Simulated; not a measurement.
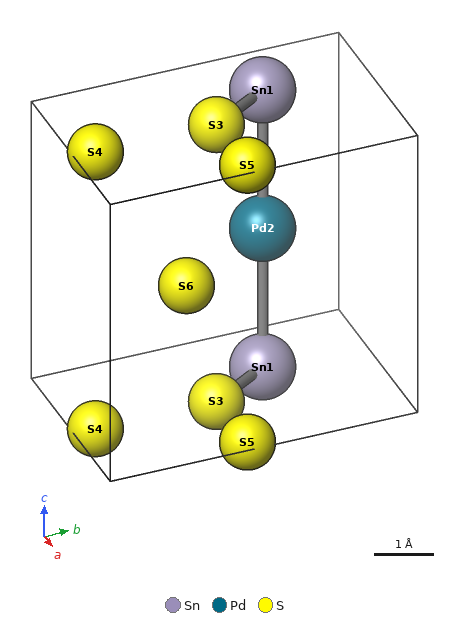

Fig. 1: The structure (ball-and-stick view of the cell of the calculation, seen slightly off an axis; atoms are numbered from 1 in the order of the input).

# Single-point calculation of SnPdS₄

The run: single-point calculation of SnPdS₄ (P-6m2, 6 atoms in the cell). Method and program: DFT, PBE, plane waves, PAW, no spin polarisation.

The structure was made by a generator, so it may or may not be a known phase. Some settings of this run were made unusual or wrong on purpose. Figures and captions count atoms from 1; the log counts them from 0 in places.

**Input**
```yaml
crystal:
  lattice:
    - [7.0148970095, 0.0, 0.0]
    - [-3.5074485047, 6.0750790152, 0.0]
    - [0.0, 0.0, 4.9261232891]
  atoms:
    - { symbol: Sn, position: [0.3333333333, 0.6666666667, 0.0] }
    - { symbol: Pd, position: [0.3333333333, 0.6666666667, 0.5] }
    - { symbol: S, position: [0.5353493204, 0.4646506796, 0.0] }
    - { symbol: S, position: [0.5353493204, 0.0706986408, 0.0] }
    - { symbol: S, position: [0.9293013592, 0.4646506796, 0.0] }
    - { symbol: S, position: [0.6666666667, 0.3333333333, 0.5] }
basis:
  ecutwfc: "20 eV"
kpoints:
  mp_grid: { grid: [6, 6, 8] }
hamiltonian:
  xc: pbe
scf:
  occupations: { method: gaussian, width: 0.1 }
  max_iter: 100
output:
  forces: true
  eigenvalues: true
  stress: true
```

Hardware: 1 thread of Intel Xeon @ 2.50GHz (Skylake/Cascade Lake), 32 GiB of memory available, shared host.

Run as:
```bash
dft run input.yaml --threads 1 --pin off --max-ram 2560MiB --backend cpu --events-out ev --progress --plain --runs-dir out
```

**What the program printed**
```
Warning: basis.ecutwfc = 20 eV is below the records' recommended 420 eV, and the density's cutoff is lower with it unless basis.ecutrho_ratio is high enough to keep the records' density cutoff: compare with a run at a higher cutoff
Engine: dft, x86_64-unknown-linux-gnu
Pseudopotentials: kind: paw
Pseudopotential: Sn, paw, valence charge 14, recommended cutoff 420 eV (normal), Sn.paw
Pseudopotential: Pd, paw, valence charge 18, recommended cutoff 420 eV (normal), Pd.paw
Pseudopotential: S, paw, valence charge 6, recommended cutoff 420 eV (normal), S.paw
Functional definition: PBE
  parameter kappa = 0.804
  parameter beta = 0.06672455060314922
  exchange = pbe_x(kappa = kappa, mu = beta*pi^2/3)
  correlation = pbe_c(beta = beta)
Crystal: 6 atoms, lattice volume = 209.932 Å³
Basis set: ecut = 20 eV, 45 PW (Γ), exchange–correlation on 24×24×16 points (8 copies of the dense FFT grid, shifted against one another)
Bands: 34, of which v1, the nominal top of the filled ones, is band 28 counted from 1 (27 counted from 0)
Symmetry: 12 space group operations
Space group: P-6m2 (ITA 187), of the structure as read, at distance tolerance 5.9e-5 Å
k-points: 35 of 288 (time reversal used)
Non-local potential: Sn, projectors of the file, l = 0: 2, l = 1: 2, l = 2: 2, l = 3: 2
Non-local potential: Pd, projectors of the file, l = 0: 2, l = 1: 2, l = 2: 2, l = 3: 1
Non-local potential: S, projectors of the file, l = 0: 2, l = 1: 2, l = 2: 2
PAW form: soft (Blöchl's): semilocal exchange-correlation on the pseudo side does not see the compensation charge
PAW one-centre angular grid: Sn, 590 points (default); XC on 64 Gauss nodes
PAW one-centre angular grid: Pd, 590 points (default); XC on 64 Gauss nodes
PAW one-centre angular grid: S, 110 points (default); XC on 64 Gauss nodes
Initial density: superposition of atomic densities (neutral atoms: chi_scale 0, normalization atom), corrected by the library's trained network
Initial wavefunctions: pseudopotential atomic-orbital guess
Functional: x = pbe(κ = 0.804, μ = 0.2195149727645171), c = pbe(β = 0.06672455060314922)
SCF iter   1: F=—  HF=-15642.701808 eV  |F-HF|=—  |Δ(HF+E_count)|=         —  Δρ=7.73e-1  dr2=2.53e3  ethr=1.77e-3  ⟨swp⟩=1.0  Hψ=1506  notcnv=0
preconditioner: auto → LDOS  [metal: Δε(μ)=0.031 eV  Ē_g=10.126 eV  σ=0.100 eV  W_gap=0.17  n_scr=32 (ndim 8)  ℏωp=18.8 eV  f_vac=0.367  D(μ)=3.83/eV (n_scr^D=26)  β→1.0]
SCF iter   2: F=—  HF=-13937.916122 eV  |F-HF|=—  |Δ(HF+E_count)|=    1.70e3  Δρ=1.77e-1  dr2=3.74e2  ethr=1.77e-3  ⟨swp⟩=2.1  Hψ=2669  notcnv=0  defer=9
SCF iter   3: F=—  HF=-13661.564704 eV  |F-HF|=—  |Δ(HF+E_count)|=    2.76e2  Δρ=4.89e-2  dr2=3.70e1  ethr=1.77e-3  ⟨swp⟩=2.1  Hψ=2112  notcnv=0  defer=6
SCF iter   4: F=—  HF=-13632.092730 eV  |F-HF|=—  |Δ(HF+E_count)|=    2.95e1  Δρ=1.71e-2  dr2=3.01e0  ethr=1.77e-3  ⟨swp⟩=1.0  Hψ=3277  notcnv=0
automatic band count: the SCF goes on with 36 bands, as 34 were too few: the levels above may hold too much charge
SCF iter   5: F=—  HF=-13630.938471 eV  |F-HF|=—  |Δ(HF+E_count)|=    1.15e0  Δρ=2.13e-3  dr2=3.64e-2  ethr=1.77e-3  ⟨swp⟩=1.2  Hψ=1557  notcnv=0  defer=2
SCF iter   6: F=—  HF=-13630.919085 eV  |F-HF|=—  |Δ(HF+E_count)|=   1.94e-2  Δρ=2.33e-4  dr2=5.39e-4  ethr=6.50e-5  ⟨swp⟩=2.1  Hψ=1520  notcnv=0  defer=4
SCF iter   7: F=—  HF=-13630.918485 eV  |F-HF|=—  |Δ(HF+E_count)|=   6.00e-4  Δρ=6.45e-5  dr2=4.99e-5  ethr=9.63e-7  ⟨swp⟩=2.8  Hψ=2133  notcnv=0  defer=4
SCF iter   8: F=—  HF=-13617.172845 eV  |F-HF|=—  |Δ(HF+E_count)|=    1.37e1  Δρ=1.90e-4  dr2=2.06e-4  ethr=8.92e-8  ⟨swp⟩=3.6  Hψ=2930  notcnv=0  defer=3
SCF iter   9: F=—  HF=-13617.172814 eV  |F-HF|=—  |Δ(HF+E_count)|=   3.10e-5  Δρ=1.51e-4  dr2=1.34e-4  ethr=8.92e-8  ⟨swp⟩=1.0  Hψ=1265  notcnv=0  defer=3
SCF iter  10: F=—  HF=-13617.172760 eV  |F-HF|=—  |Δ(HF+E_count)|=   5.42e-5  Δρ=5.86e-5  dr2=2.05e-5  ethr=8.92e-8  ⟨swp⟩=2.0  Hψ=1488  notcnv=0  defer=3
SCF iter  11: F=—  HF=-13617.172750 eV  |F-HF|=—  |Δ(HF+E_count)|=   9.76e-6  Δρ=7.65e-6  dr2=3.47e-7  ethr=3.66e-8  ⟨swp⟩=2.0  Hψ=1462  notcnv=0  defer=3
SCF iter  12: F=-13617.172750 eV  HF=-13617.172750 eV  |F-HF|=2.68e-9  |Δ(HF+E_count)|=   1.60e-7  Δρ=8.51e-7  dr2=4.27e-9  ethr=1.79e-10  ⟨swp⟩=3.6  Hψ=3658  notcnv=0
SCF 1 converged in 12 iterations: F = -13617.172750 eV  dr2 = 4.27e-9
  greatest PAW one-centre occupation: 0.935 electrons in one spin orbital (limit 2), on the Sn atom at site 0 (counted from 0), in its partial waves of l = 1
```

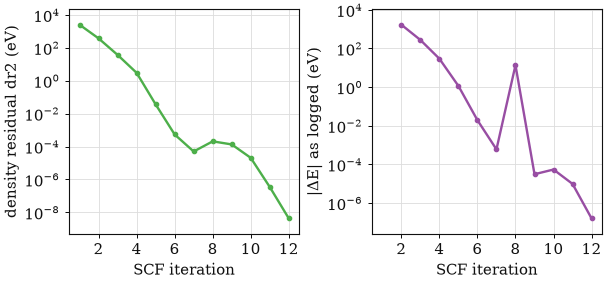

Fig. 2: Convergence of the self-consistent field: density residual dr2 and size of the energy change against the SCF iteration. The residual comes down, with one marked jump up, by a factor of about 4, at step 8.

```
SCF converged after 12 iterations
Free energy (F): -13617.172750 eV
Harris-Foulkes:  -13617.172750 eV  (|F-HF|=2.68e-9)
Internal energy: -13617.164090 eV  (E = F + TS)
E sigma→0 (E₀):  -13617.168420 eV
Entropy (-TS):   -0.008659 eV (-1.443 meV/atom)
Fermi energy:    25.540798 eV
--- Per-component energies (eV) ---
  E_band       = -620.863046
  E_kinetic    = 647.874151
  E_local      = -1276.433662  (includes V_loc(G=0)·N_el)
  E_nonlocal   = 104.353207
  E_hartree    = 290.432091
  E_xc         = -925.028040
  E_vxc        = -629.327280  (∫ρ·V_xc dr)
  E_paw        = -9720.800165  (= ΣΔE_a)
  E_vpaw       = -47.604533  (= ΣTr[D̂ρ^β])
  E_aug_tail   = -0.588634  (compensation charges beyond the density's cutoff)
  E_ewald      = -2736.973038
  E_smearing   = -0.008659  (= −TS)
  E_closure    = 0.000000  (closes the sum)
  Σ components = -13617.172750   (vs F -13617.172750, Δ=0.00e0)
--- Forces (eV/Å), atoms counted from 1 ---
  atom   1  Sn    -0.00000000     0.00000000     0.00000000
  atom   2  Pd    -0.00000000     0.00000000     0.00000000
  atom   3  S     97.69053145   -56.40165463     0.00000000
  atom   4  S      0.00000000   112.80330925     0.00000000
  atom   5  S    -97.69053145   -56.40165463     0.00000000
  atom   6  S      0.00000000     0.00000000     0.00000000
  max |Σ_I F_I| component: 4.26e-14 eV/Å
--- Stress (GPa, compression-positive) ---
    -1034.200591       0.000000       0.000000
        0.000000   -1034.200591       0.000000
        0.000000       0.000000     210.514725
  P = ⅓ Tr σ = -619.2955 GPa (-6192.955 kbar)
--- Band table (eV; the first three rows and the last of 35) ---
  k-point 0: bands = ["-160.5509", "-83.0199", "-81.2899", "-53.4676", "-53.4676", "-35.6441", "-35.6441", "-14.2712", "-14.2712", "-10.2171", "-10.2171", "-10.0755", "1.4900", "1.4900", "4.7943", "6.8922", "10.4095", "10.4095", "13.3812", "13.5447", "14.2551", "14.6135", "14.6135", "17.6373", "18.5047", "18.7563", "18.7563", "26.3200", "26.3200", "26.7483", "27.4793", "29.6444", "29.6444", "29.8919", "29.9678", "29.9678"]
  k-point 1: bands = ["-152.2122", "-81.6111", "-63.5512", "-53.2973", "-53.2973", "-28.9066", "-28.9066", "-9.4147", "-8.9772", "-8.9772", "-0.1309", "-0.1309", "3.9436", "3.9436", "5.0251", "7.3720", "13.7457", "13.7457", "13.7802", "14.6718", "15.6312", "18.5164", "18.7318", "18.7318", "26.1328", "26.3034", "26.3034", "26.7872", "26.7872", "29.8958", "30.1666", "30.1666", "33.8504", "33.8504", "36.5968", "36.7313"]
  k-point 2: bands = ["-163.5663", "-92.5014", "-63.5036", "-53.1659", "-53.1659", "-49.9802", "-49.9802", "-15.1045", "-10.5024", "-10.5024", "-0.5757", "-0.5757", "0.9504", "0.9504", "1.5218", "5.1363", "6.8081", "7.0750", "7.0750", "12.1068", "15.1800", "15.4417", "16.7826", "16.7826", "17.7843", "17.9653", "17.9653", "22.0899", "25.3561", "26.0561", "26.0561", "28.1636", "28.1636", "29.3621", "30.2150", "30.2150"]
  k-point 34: bands = ["-162.0666", "-88.7215", "-54.4464", "-53.2123", "-50.7792", "-48.4896", "-47.6595", "-47.1361", "-15.1696", "-10.4077", "-6.0094", "0.0545", "1.7975", "2.7536", "3.0581", "4.9030", "5.5939", "5.8021", "7.8450", "12.1210", "12.9672", "15.2325", "15.4007", "17.5661", "17.7640", "17.9867", "19.4989", "21.0930", "21.7306", "24.3136", "24.3180", "24.9668", "27.4950", "27.5008", "28.5223", "31.3690"]
```

**What the run reported**

- outcome: converged
- space group (tolerance 0.01 Å): P-6m2 (187)
- electrons treated: 56
- free energy: −13617.1727 eV
- Fermi energy: 25.541 eV
- gap on the k-point mesh: none (metallic)
- pressure: −619.30 GPa
- largest force (length of the vector): 112.803 eV/Å
- wall time: 1.8 s
- peak memory: 0.33 GiB

**What went wrong**

This input holds a deliberate fault: a cutoff far too low (`basis.ecutwfc`). The plane-wave basis is far from complete, so energies, forces and above all the stress are wrong. The run converged all the same; its numbers are those of the faulty input and shouldn't be used. The program warns: the cutoff is below the recommended one.
